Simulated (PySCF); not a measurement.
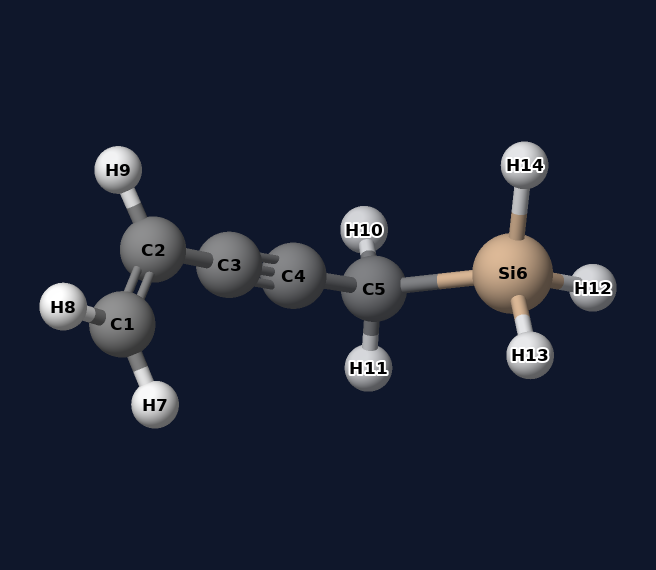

The computed structure is the end point of a PBE0-D3(BJ)/def2-SVP optimisation. No frequency run is at hand to confirm it as a minimum. Properties computed with delta-SCF UKS SCAN, pcX-1 on the ionised atom, pcseg-1 elsewhere, spin-free X2C (PySCF 2.14.0).

Give the core-electron binding energies (to vacuum; p and d levels without spin–orbit splitting) of C1 1s, C2 1s, C3 1s, C4 1s, C5 1s, Si6 1s, Si6 2p.

```tsv
atom	level	binding energy (eV)
C1	1s	289.9
C2	1s	291.1
C3	1s	290.0
C4	1s	290.1
C5	1s	291.1
Si6	1s	1846.5
Si6	2p	107.1
```

Timing: the PySCF run behind this (14 atoms in its input) needed 45 s of wall time on one thread of Intel Xeon 6975P-C, with a peak memory of 0.55 GiB. The host was shared with other jobs, which can slow a run.
